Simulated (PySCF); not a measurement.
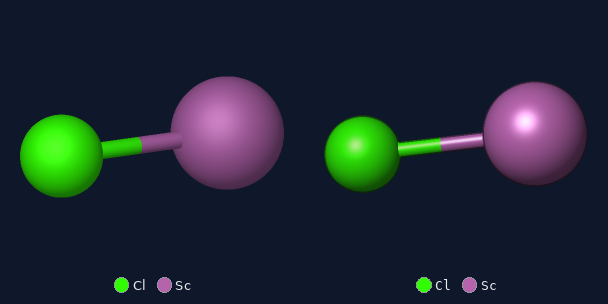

Simulated data, not a measurement (program: PySCF).

Both panels show the same species.

Charge 0, singlet.

What does the picture show?

Formula ScCl. As SMILES it reads `[Cl][Sc]`. This geometry has C∞v symmetry.

Cost: the PBE0-D3(BJ)/def2-TZVP geometry optimisation behind this (2 atoms in its input) took 13 s on one thread of Arm Neoverse N1, with a peak memory of 0.33 GiB. The host was shared with other jobs, which can slow a run.
